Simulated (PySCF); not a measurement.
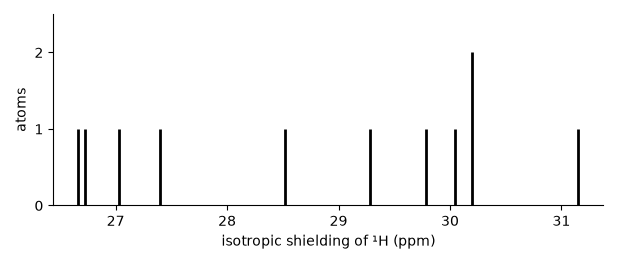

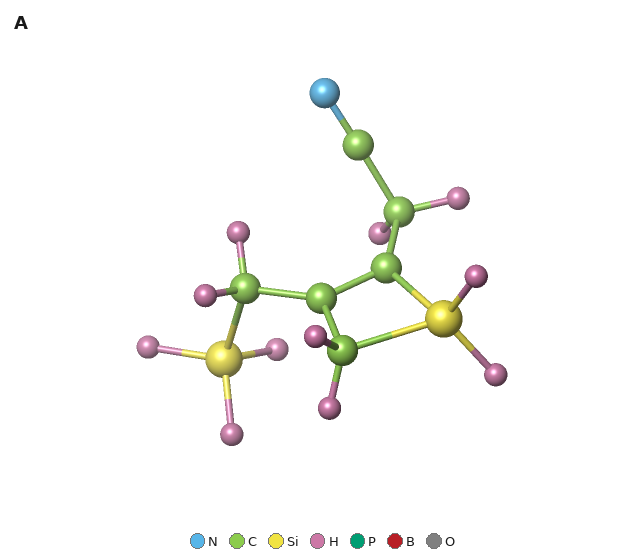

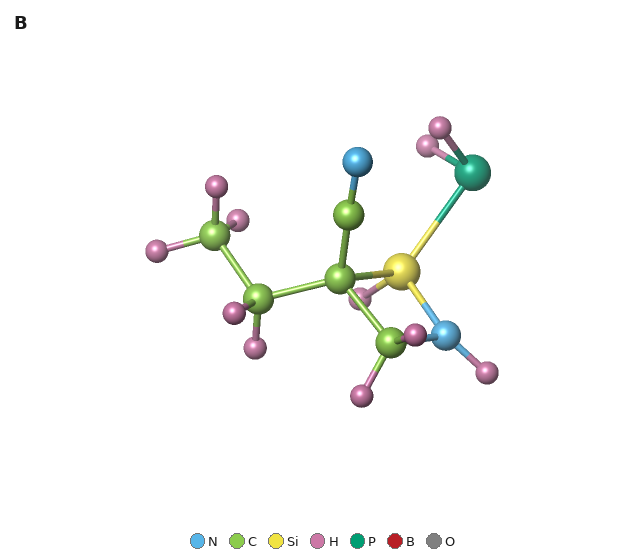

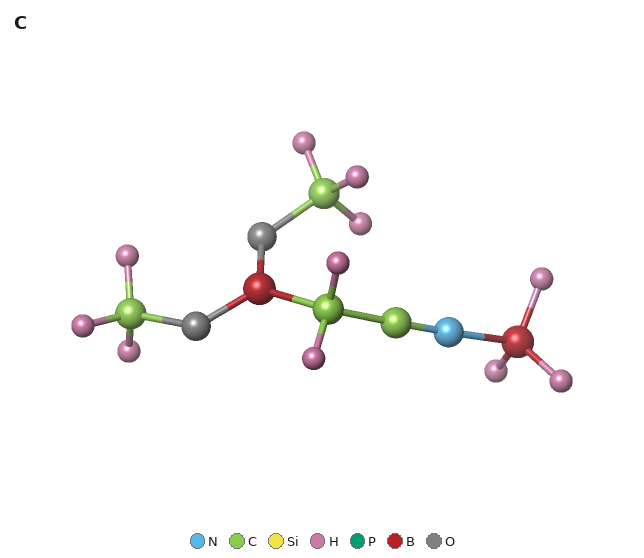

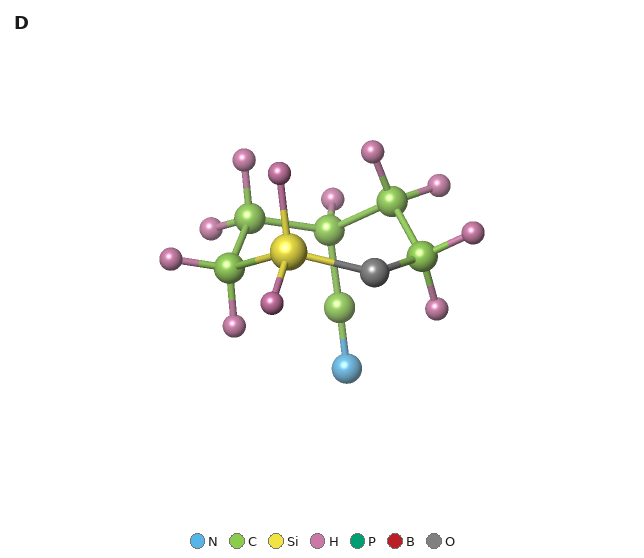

The sticks are computed shieldings of one of the molecules, for one fixed geometry (GFN2-xTB) with near-equal lines merged to their mean. Low shielding means a high chemical shift. Method: GIAO PBE0/pcSseg-1 NMR shielding, non-relativistic, gas phase (PySCF 2.14.0).

Question: Which molecule gives this pattern?

Answer: D, `N#C[C@@H]1CCO[SiH2]CC1`. Its 11 H atoms give lines at 26.66, 26.72, 27.03, 27.40, 28.52, 29.28, 29.79, 30.04, 30.20 (2 atoms), 31.15 ppm.

The geometry is semi-empirical. Around P, Si such bond lengths and angles can be off by a tenth of an ångström or more and by several degrees, and values that hang on the shape move with them.

Timing: 4 timed runs behind this (PBE0/pcSseg-1 NMR shielding; inputs of 20 atoms) took 83 s to 2.8 min of wall time each, on one thread of Intel Xeon at 2.5 GHz or Intel Xeon at 2.7 GHz. The hosts were shared, so the times are rough.
